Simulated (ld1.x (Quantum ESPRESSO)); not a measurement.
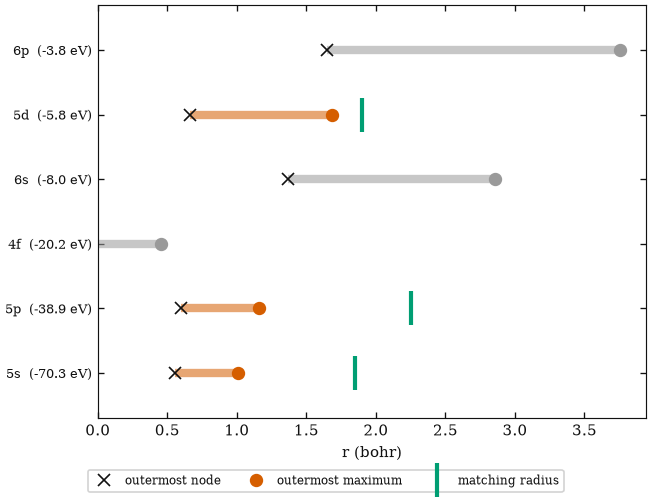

*Outer shells of the all-electron reference atom: each bar runs from the outermost node (or the nucleus) to the outermost maximum of u(r); the tick is the radius chosen for the pseudo-wave. Shells without a tick have no pseudo-wave of their own. Levels, nodes and maxima are from ld1.x, scalar-relativistic.*

- Radii against the shells: 5s: 1.85 bohr, outside the maximum; 5p: 2.25 bohr, outside the maximum; 5d: 1.90 bohr, outside the maximum.

## Hf: pseudopotential generation (part 1 of 2)

- system: hafnium (Hf, Z = 72), core [Kr] 4d10 4f14, reference valence 5s2 5p6 5d2 6s1.5 6p0 (an ion of charge +0.5), valence charge 12.
- method: TM potential, PBEsol, fully relativistic, made with ld1.x (Quantum ESPRESSO) 7.5

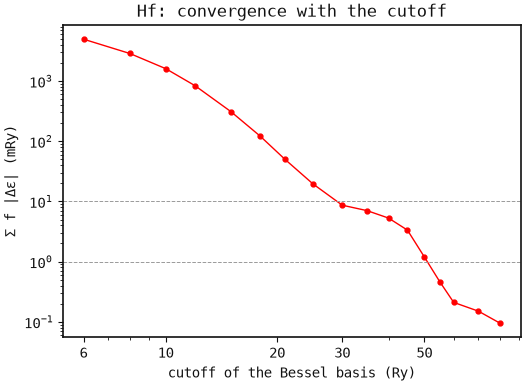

*The pseudo-atom Hamiltonian at the reference potential is diagonalised in spherical Bessel functions (20 bohr box) up to the cutoff. Curve: occupation-weighted sum of the valence levels' distances from their values at 400 Ry.*

- Cutoffs for 10 and 1 mRy in the occupation-weighted sum of levels: 30 Ry and 55 Ry, on the ladder of cutoffs that was run.
- Error at 10 Ry: about 1600 mRy. The potential isn't sound: the pseudo-atom misses its own reference levels by up to 0.41 eV.

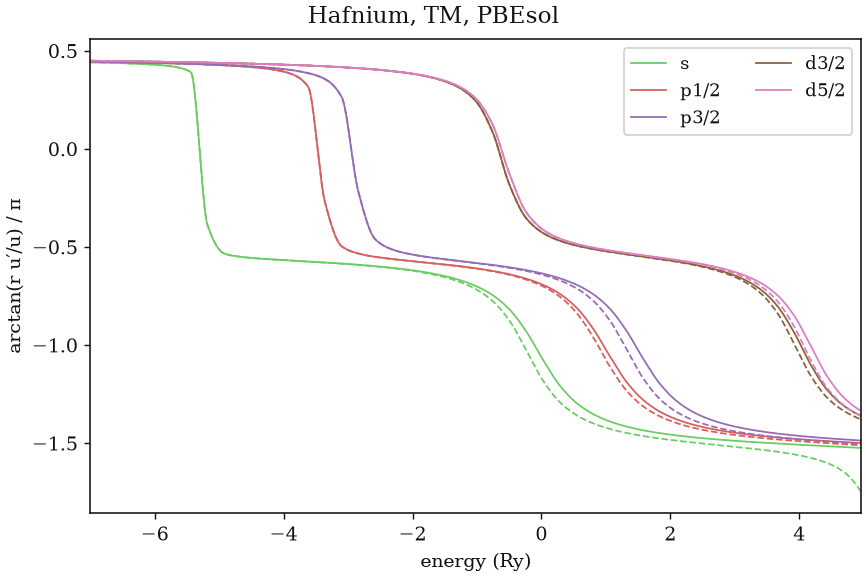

*Unwrapped phase arctan(r u′/u) in units of π against energy, all-electron (solid) and pseudo (dashed); the pseudo phase is matched to the all-electron one at the reference energy. Here u = r R(r). A near-vertical step is a level narrower than the spacing of the points behind the curves.*

- Ghost states: the plot shows none: the two phases stay within 0.71 rad of each other in all channels drawn. The separate test gives: no ghost state below the valence levels in the s, p1/2, p3/2, d3/2, d5/2, f channels.
- Range over which the phases agree within 0.05 rad: s: up to about -1.0 Ry; p1/2: up to about 0.3 Ry; p3/2: up to about 0.5 Ry; d3/2: up to about 3.3 Ry; d5/2: up to about 3.4 Ry.

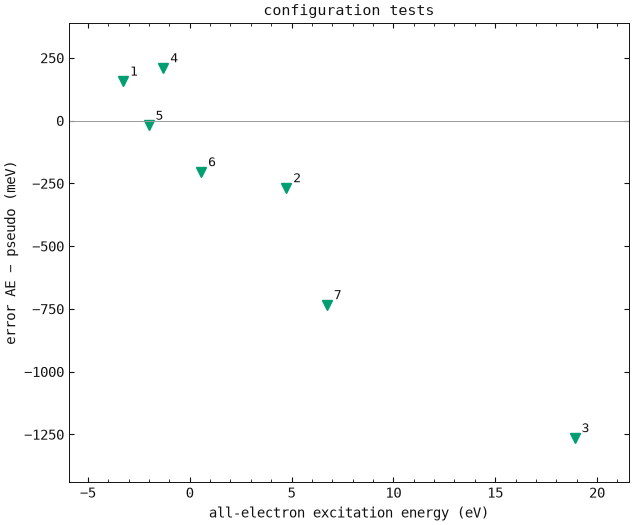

*Errors, all-electron minus pseudo, of the energies of valence configurations relative to the unpolarised reference 5s2 5p6 5d2 6s1.5 6p0. Points: 1 = 5s2 5p6 5d2 6s2 6p0; 2 = 5s2 5p6 5d2 6s1 6p0; 3 = 5s2 5p6 5d2 6s0 6p0; 4 = 5s2 5p6 5d1 6s2 6p1; 5 = 5s2 5p6 5d2.5 6s1.5 6p0; 6 = 5s2 5p6 5d2 6s1 6p1; 7 = 5s2 5p6 5d3 6s0 6p0.*

- Worst configuration: 5s2 5p6 5d2 6s0 6p0 (charge +2): the error is -1264 meV on an all-electron energy of +18.90 eV relative to the reference, or 6.7 %. Note that the pseudo-atom misses its own reference levels by up to 0.41 eV.
- Configurations within 10 meV and within 50 meV: 0 and 1 of 7.
- Errors in meV: 5s2 5p6 5d2 6s2 6p0: +157; 5s2 5p6 5d2 6s1 6p0: -267; 5s2 5p6 5d2 6s0 6p0: -1264; 5s2 5p6 5d1 6s2 6p1: +210; 5s2 5p6 5d2.5 6s1.5 6p0: -19; 5s2 5p6 5d2 6s1 6p1: -204; 5s2 5p6 5d3 6s0 6p0: -733.

These pictures come from the run below.

Input:
```
 &input
   title='Hf', zed=72., rel=2, dft='PBESOL', iswitch=3,
   config='[Xe] 4f14 5d2 6s1.5 6p0', rel_dist='average',
   nld=5, rlderiv=2.45, eminld=-7.0, emaxld=5.0, deld=0.02
 /
 &inputp
   pseudotype=2, tm=.true., lloc=-2, rcloc=1.40,
   nlcc=.true., rcore=1.85,
   file_pseudopw='Hf.UPF', file_wfcaegen='ae.wfc', file_wfcncgen='nc.wfc', file_beta='beta', file_chi='chi'
 /
3
5S  1  0   2.00   0.00  1.85  1.85  0.0
5P  2  1   6.00   0.00  2.25  2.25  0.0
5D  3  2   2.00   0.00  1.90  1.90  0.0
 &test
   configts(1)='5s2 5p6 5d2 6s1.5 6p0'
 /
```

Input of the test run:
```
 &input
   title='Hf', zed=72., rel=2, dft='PBESOL', iswitch=2,
   config='[Xe] 4f14 5d2 6s1.5 6p0', rel_dist='average'
 /
 &test
   file_pseudo='Hf.UPF', nconf=8,
   configts(1)='5s2 5p6 5d2 6s1.5 6p0',
   configts(2)='5s2 5p6 5d2 6s2 6p0',
   configts(3)='5s2 5p6 5d2 6s1 6p0',
   configts(4)='5s2 5p6 5d2 6s0 6p0',
   configts(5)='5s2 5p6 5d1 6s2 6p1',
   configts(6)='5s2 5p6 5d2.5 6s1.5 6p0',
   configts(7)='5s2 5p6 5d2 6s1 6p1',
   configts(8)='5s2 5p6 5d3 6s0 6p0'
 /
```

Command:
```bash
ld1.x < Hf.in > Hf.out
```

Log:
```
     Program LD1 v.7.5
     --------------------------- All-electron run ----------------------------

     Hf
     dirac relativistic calculation

     atomic number is 72.00
     dft =PBESOL   lsd =0 sic =0 latt =0  beta=0.20 tr2=1.0E-14
     Exchange-correlation= PBESOL
                           (   1   4  10   8   0   0   0)
     mesh =1271 r(mesh) =  99.31870 a.u. xmin = -7.00 dx = 0.01250
     1 Ry =  13.60569312 eV, c = 137.03599908

     n l j   nl                  e(Ry)          e(Ha)          e(eV)
     Spin orbit split results
     1 0 0.5 1S 1( 2.00)     -4790.6379     -2395.3189    -65179.9489
     2 0 0.5 2S 1( 2.00)      -818.9793      -409.4897    -11142.7815
     2 1 0.5 2P 1( 2.00)      -782.2089      -391.1045    -10642.4946
     2 1 1.5 2P 1( 4.00)      -694.6528      -347.3264     -9451.2327
     3 0 0.5 3S 1( 2.00)      -186.7663       -93.3832     -2541.0856
     3 1 0.5 3P 1( 2.00)      -170.4700       -85.2350     -2319.3620
     3 1 1.5 3P 1( 4.00)      -151.7088       -75.8544     -2064.1039
     4 0 0.5 4S 1( 2.00)       -37.7965       -18.8982      -514.2472
     4 1 0.5 4P 1( 2.00)       -31.1239       -15.5619      -423.4618
     4 1 1.5 4P 1( 4.00)       -26.8242       -13.4121      -364.9621
     3 2 1.5 3D 1( 4.00)      -124.1255       -62.0628     -1688.8136
     3 2 2.5 3D 1( 6.00)      -120.0328       -60.0164     -1633.1293
     5 0 0.5 5S 1( 2.00)        -5.1591        -2.5796       -70.1936
     5 1 0.5 5P 1( 2.00)        -3.2704        -1.6352       -44.4959
     5 1 1.5 5P 1( 4.00)        -2.6975        -1.3488       -36.7014
     4 2 1.5 4D 1( 4.00)       -15.8600        -7.9300      -215.7869
     4 2 2.5 4D 1( 6.00)       -15.0727        -7.5364      -205.0747
     4 3 2.5 4F 1( 6.00)        -1.5499        -0.7749       -21.0872
     4 3 3.5 4F 1( 8.00)        -1.4216        -0.7108       -19.3424
     5 2 1.5 5D 1( 0.80)        -0.4514        -0.2257        -6.1412
     5 2 2.5 5D 1( 1.20)        -0.4159        -0.2080        -5.6590
     6 0 0.5 6S 1( 1.50)        -0.5867        -0.2934        -7.9827
     6 1 0.5 6P 1( 0.00)        -0.3041        -0.1521        -4.1378
     6 1 1.5 6P 1( 0.00)        -0.2653        -0.1327        -3.6100
     Averaged results
     1 0     1S 1( 2.00)     -4790.6379     -2395.3189    -65179.9489
     2 0     2S 1( 2.00)      -818.9793      -409.4897    -11142.7815
     2 1     2P 1( 6.00)      -723.8382      -361.9191     -9848.3200
     3 0     3S 1( 2.00)      -186.7663       -93.3832     -2541.0856
     3 1     3P 1( 6.00)      -157.9625       -78.9813     -2149.1899
     4 0     4S 1( 2.00)       -37.7965       -18.8982      -514.2472
     4 1     4P 1( 6.00)       -28.2574       -14.1287      -384.4620
     3 2     3D 1(10.00)      -121.6699       -60.8349     -1655.4030
     5 0     5S 1( 2.00)        -5.1591        -2.5796       -70.1936
     5 1     5P 1( 6.00)        -2.8885        -1.4442       -39.2996
     4 2     4D 1(10.00)       -15.3876        -7.6938      -209.3595
     4 3     4F 1(14.00)        -1.4766        -0.7383       -20.0901
     5 2     5D 1( 2.00)        -0.4301        -0.2151        -5.8519
     6 0     6S 1( 1.50)        -0.5867        -0.2934        -7.9827
     6 1     6P 1( 0.00)        -0.2783        -0.1391        -3.7860

     final scf error:  7.8E-15 reached in  32 iterations

     Etot =  -30185.995130 Ry,  -15092.997565 Ha, -410701.386351 eV

     Ekin =   33770.635375 Ry,   16885.317688 Ha,  459472.901484 eV
     Encl =  -75176.583089 Ry,  -37588.291545 Ha,-1022829.519545 eV
     Eh   =   11829.946910 Ry,    5914.973455 Ha,  160954.627312 eV
     Exc  =    -609.994326 Ry,    -304.997163 Ha,   -8299.395602 eV

     normalization and overlap integrals

     s(1S/1S) =  1.000000  <r> =   0.0190  <r2> =    0.0005  r(max) =   0.0120
     s(2S/2S) =  1.000000  <r> =   0.0798  <r2> =    0.0076  r(max) =   0.0679
     s(2P/2P) =  1.000000  <r> =   0.0661  <r2> =    0.0054  r(max) =   0.0516
     s(2P/2P) =  1.000000  <r> =   0.0739  <r2> =    0.0066  r(max) =   0.0577
     s(3S/3S) =  1.000000  <r> =   0.2082  <r2> =    0.0497  r(max) =   0.1917
     s(3P/3P) =  1.000000  <r> =   0.1981  <r2> =    0.0457  r(max) =   0.1801
     s(3P/3P) =  1.000000  <r> =   0.2125  <r2> =    0.0524  r(max) =   0.1941
     s(4S/4S) =  1.000000  <r> =   0.4682  <r2> =    0.2478  r(max) =   0.4375
     s(4P/4P) =  1.000000  <r> =   0.4746  <r2> =    0.2568  r(max) =   0.4375
     s(4P/4P) =  1.000000  <r> =   0.5076  <r2> =    0.2934  r(max) =   0.4657
     s(3D/3D) =  1.000000  <r> =   0.1864  <r2> =    0.0408  r(max) =   0.1531
     s(3D/3D) =  1.000000  <r> =   0.1908  <r2> =    0.0426  r(max) =   0.1570
     s(5S/5S) =  1.000000  <r> =   1.1358  <r2> =    1.4526  r(max) =   1.0109
     s(5P/5P) =  1.000000  <r> =   1.2665  <r2> =    1.8240  r(max) =   1.1033
     s(5P/5P) =  1.000000  <r> =   1.3771  <r2> =    2.1595  r(max) =   1.1893
     s(4D/4D) =  1.000000  <r> =   0.5286  <r2> =    0.3246  r(max) =   0.4657
     s(4D/4D) =  1.000000  <r> =   0.5402  <r2> =    0.3388  r(max) =   0.4775
     s(4F/4F) =  1.000000  <r> =   0.6708  <r2> =    0.5827  r(max) =   0.4542
     s(4F/4F) =  1.000000  <r> =   0.6837  <r2> =    0.6079  r(max) =   0.4542
     s(5D/5D) =  1.000000  <r> =   2.3161  <r2> =    6.5585  r(max) =   1.6460
     s(5D/5D) =  1.000000  <r> =   2.4169  <r2> =    7.1551  r(max) =   1.7089
     s(6S/6S) =  1.000000  <r> =   3.3051  <r2> =   12.3665  r(max) =   2.8529
     s(6P/6P) =  1.000000  <r> =   4.2621  <r2> =   20.7688  r(max) =   3.5727
     s(6P/6P) =  1.000000  <r> =   4.6175  <r2> =   24.3562  r(max) =   3.8510

     ------------------------ End of All-electron run ------------------------

     --------------------- Generating NC pseudopotential ---------------------

      Generating local potential from pseudized AE potential:
      Matching radius rcloc =   1.4000
      Enforcing V''(0)=0 (lloc=-2)

      Local pseudo, rcloc= 1.417 Estimated cut-off energy=    15.80 Ry

      Computing core charge for nlcc:

       r > 1.87 : true rho core
       r < 1.87 : rho core = a sin(br)/r    a=   0.60  b=   1.31

      Integrated core pseudo-charge :   2.45

     Fully relativistic calculation: |psi|^2

     Wfc 5S LC norm =  0.99962833 SC norm =  0.00037161 missing  0.00000007

     Wfc 5P LC norm =  0.99970235 SC norm =  0.00029754 missing  0.00000010

     Wfc 5P LC norm =  0.99974649 SC norm =  0.00025292 missing  0.00000059

     Wfc 5D LC norm =  0.99990712 SC norm =  0.00009278 missing  0.00000009

     Wfc 5D LC norm =  0.99991472 SC norm =  0.00007917 missing  0.00000610

      Wfc   5S  rcut= 1.865  Using Troullier-Martins method

      Wfc   5P  rcut= 2.278  Using Troullier-Martins method

      Wfc   5P  rcut= 2.278  Using Troullier-Martins method

      Wfc   5D  rcut= 1.912  Using Troullier-Martins method

      Wfc   5D  rcut= 1.912  Using Troullier-Martins method

     ------------------- End of pseudopotential generation -------------------

     --------------------------- All-electron run ----------------------------

     Hf
     dirac relativistic calculation

     atomic number is 72.00
     dft =PBESOL   lsd =0 sic =0 latt =0  beta=0.20 tr2=1.0E-14
     Exchange-correlation= PBESOL
                           (   1   4  10   8   0   0   0)
     mesh =1271 r(mesh) =  99.31870 a.u. xmin = -7.00 dx = 0.01250
     1 Ry =  13.60569312 eV, c = 137.03599908

     n l j   nl                  e(Ry)          e(Ha)          e(eV)
     Spin orbit split results
     1 0 0.5 1S 1( 2.00)     -4790.6379     -2395.3189    -65179.9489
     2 0 0.5 2S 1( 2.00)      -818.9793      -409.4897    -11142.7815
     2 1 0.5 2P 1( 2.00)      -782.2089      -391.1045    -10642.4946
     2 1 1.5 2P 1( 4.00)      -694.6528      -347.3264     -9451.2327
     3 0 0.5 3S 1( 2.00)      -186.7663       -93.3832     -2541.0856
     3 1 0.5 3P 1( 2.00)      -170.4700       -85.2350     -2319.3620
     3 1 1.5 3P 1( 4.00)      -151.7088       -75.8544     -2064.1039
     4 0 0.5 4S 1( 2.00)       -37.7965       -18.8982      -514.2472
     4 1 0.5 4P 1( 2.00)       -31.1239       -15.5619      -423.4618
     4 1 1.5 4P 1( 4.00)       -26.8242       -13.4121      -364.9621
     3 2 1.5 3D 1( 4.00)      -124.1255       -62.0628     -1688.8136
     3 2 2.5 3D 1( 6.00)      -120.0328       -60.0164     -1633.1293
     5 0 0.5 5S 1( 2.00)        -5.1591        -2.5796       -70.1936
     5 1 0.5 5P 1( 2.00)        -3.2704        -1.6352       -44.4959
     5 1 1.5 5P 1( 4.00)        -2.6975        -1.3488       -36.7014
     4 2 1.5 4D 1( 4.00)       -15.8600        -7.9300      -215.7869
     4 2 2.5 4D 1( 6.00)       -15.0727        -7.5364      -205.0747
     4 3 2.5 4F 1( 6.00)        -1.5499        -0.7749       -21.0872
     4 3 3.5 4F 1( 8.00)        -1.4216        -0.7108       -19.3424
     5 2 1.5 5D 1( 0.80)        -0.4514        -0.2257        -6.1412
     5 2 2.5 5D 1( 1.20)        -0.4159        -0.2080        -5.6590
     6 0 0.5 6S 1( 1.50)        -0.5867        -0.2934        -7.9827
     6 1 0.5 6P 1( 0.00)        -0.3041        -0.1521        -4.1378
     6 1 1.5 6P 1( 0.00)        -0.2653        -0.1327        -3.6100
     Averaged results
     1 0     1S 1( 2.00)     -4790.6379     -2395.3189    -65179.9489
     2 0     2S 1( 2.00)      -818.9793      -409.4897    -11142.7815
     2 1     2P 1( 6.00)      -723.8382      -361.9191     -9848.3200
     3 0     3S 1( 2.00)      -186.7663       -93.3832     -2541.0856
     3 1     3P 1( 6.00)      -157.9625       -78.9813     -2149.1899
     4 0     4S 1( 2.00)       -37.7965       -18.8982      -514.2472
     4 1     4P 1( 6.00)       -28.2574       -14.1287      -384.4620
     3 2     3D 1(10.00)      -121.6699       -60.8349     -1655.4030
     5 0     5S 1( 2.00)        -5.1591        -2.5796       -70.1936
     5 1     5P 1( 6.00)        -2.8885        -1.4442       -39.2996
     4 2     4D 1(10.00)       -15.3876        -7.6938      -209.3595
     4 3     4F 1(14.00)        -1.4766        -0.7383       -20.0901
     5 2     5D 1( 2.00)        -0.4301        -0.2151        -5.8519
     6 0     6S 1( 1.50)        -0.5867        -0.2934        -7.9827
     6 1     6P 1( 0.00)        -0.2783        -0.1391        -3.7860

     final scf error:  7.8E-15 reached in  32 iterations

     Etot =  -30185.995130 Ry,  -15092.997565 Ha, -410701.386351 eV

     Ekin =   33770.635375 Ry,   16885.317688 Ha,  459472.901484 eV
     Encl =  -75176.583089 Ry,  -37588.291545 Ha,-1022829.519545 eV
     Eh   =   11829.946910 Ry,    5914.973455 Ha,  160954.627312 eV
     Exc  =    -609.994326 Ry,    -304.997163 Ha,   -8299.395602 eV

     normalization and overlap integrals

     s(1S/1S) =  1.000000  <r> =   0.0190  <r2> =    0.0005  r(max) =   0.0120
     s(2S/2S) =  1.000000  <r> =   0.0798  <r2> =    0.0076  r(max) =   0.0679
     s(2P/2P) =  1.000000  <r> =   0.0661  <r2> =    0.0054  r(max) =   0.0516
     s(2P/2P) =  1.000000  <r> =   0.0739  <r2> =    0.0066  r(max) =   0.0577
     s(3S/3S) =  1.000000  <r> =   0.2082  <r2> =    0.0497  r(max) =   0.1917
     s(3P/3P) =  1.000000  <r> =   0.1981  <r2> =    0.0457  r(max) =   0.1801
     s(3P/3P) =  1.000000  <r> =   0.2125  <r2> =    0.0524  r(max) =   0.1941
     s(4S/4S) =  1.000000  <r> =   0.4682  <r2> =    0.2478  r(max) =   0.4375
     s(4P/4P) =  1.000000  <r> =   0.4746  <r2> =    0.2568  r(max) =   0.4375
     s(4P/4P) =  1.000000  <r> =   0.5076  <r2> =    0.2934  r(max) =   0.4657
     s(3D/3D) =  1.000000  <r> =   0.1864  <r2> =    0.0408  r(max) =   0.1531
     s(3D/3D) =  1.000000  <r> =   0.1908  <r2> =    0.0426  r(max) =   0.1570
     s(5S/5S) =  1.000000  <r> =   1.1358  <r2> =    1.4526  r(max) =   1.0109
     s(5P/5P) =  1.000000  <r> =   1.2665  <r2> =    1.8240  r(max) =   1.1033
     s(5P/5P) =  1.000000  <r> =   1.3771  <r2> =    2.1595  r(max) =   1.1893
     s(4D/4D) =  1.000000  <r> =   0.5286  <r2> =    0.3246  r(max) =   0.4657
     s(4D/4D) =  1.000000  <r> =   0.5402  <r2> =    0.3388  r(max) =   0.4775
     s(4F/4F) =  1.000000  <r> =   0.6708  <r2> =    0.5827  r(max) =   0.4542
     s(4F/4F) =  1.000000  <r> =   0.6837  <r2> =    0.6079  r(max) =   0.4542
     s(5D/5D) =  1.000000  <r> =   2.3161  <r2> =    6.5585  r(max) =   1.6460
     s(5D/5D) =  1.000000  <r> =   2.4169  <r2> =    7.1551  r(max) =   1.7089
     s(6S/6S) =  1.000000  <r> =   3.3051  <r2> =   12.3665  r(max) =   2.8529
     s(6P/6P) =  1.000000  <r> =   4.2621  <r2> =   20.7688  r(max) =   3.5727
     s(6P/6P) =  1.000000  <r> =   4.6175  <r2> =   24.3562  r(max) =   3.8510

     ------------------------ End of All-electron run ------------------------

     Computing logarithmic derivative in   2.44026
     Message from routine run_pseudo:
     Warning: convergence not achieved
     Computing logarithmic derivative in   2.44026
     Computing the partial wave expansion
     R is outside the sphere for l=    0 j= 0.50
     R is outside the sphere for l=    1 j= 0.50
     R is outside the sphere for l=    1 j= 1.50
     R is outside the sphere for l=    2 j= 1.50
     R is outside the sphere for l=    2 j= 2.50

     ---------------------- Testing the pseudopotential ----------------------

     Hf
     dirac relativistic calculation

     atomic number is 72.00   valence charge is 12.00
     dft =PBESOL   lsd =0 sic =0 latt =0  beta=0.20 tr2=1.0E-14
     mesh =1271 r(mesh) =  99.31870 xmin = -7.00 dx = 0.01250

     n l  j  nl             e AE (Ry)       e PS (Ry)    De AE-PS (Ry)
     1 0 0.5 5S   1( 2.00)       -5.15913       -5.15913       -0.00000
     2 1 0.5 5P   1( 2.00)       -3.27039       -3.27039       -0.00000
     2 1 1.5 5P   1( 4.00)       -2.69750       -2.69750        0.00000
     3 2 1.5 5D   1( 0.80)       -0.45137       -0.45136       -0.00001
     3 2 2.5 5D   1( 1.20)       -0.41593       -0.41594        0.00000
     2 0 0.5 6S   1( 1.50)       -0.58672       -0.61722        0.03050  !
     3 1 0.5 6P   1( 0.00)       -0.30413       -0.30783        0.00370
     3 1 1.5 6P   1( 0.00)       -0.26533       -0.26938        0.00404

     eps = 1.1E-12  iter =201

     Etot =  -30185.995130 Ry,  -15092.997565 Ha, -410701.386351 eV
     Etotps =  -101.043609 Ry,     -50.521805 Ha,   -1374.768340 eV

     Ekin =      28.805191 Ry,      14.402595 Ha,     391.914586 eV
     Encl =    -198.319896 Ry,     -99.159948 Ha,   -2698.279648 eV
     Ehrt =      73.498880 Ry,      36.749440 Ha,    1000.003201 eV
     Ecxc =     -13.386031 Ry,      -6.693015 Ha,    -182.126225 eV
     (Ecc =      -0.981030 Ry,      -0.490515 Ha,     -13.347597 eV)
     Epseu=       8.358247 Ry,       4.179124 Ha,     113.719747 eV

     ---------------------- End of pseudopotential test ----------------------
```

(Continued in part 2.) Outcome of the run: generated; the pseudo-atom misses its reference levels by up to 0.41 eV (6s, which has no pseudo-wave of its own).

The run behind this took 5.4 s of wall time on one thread (processor not recorded).
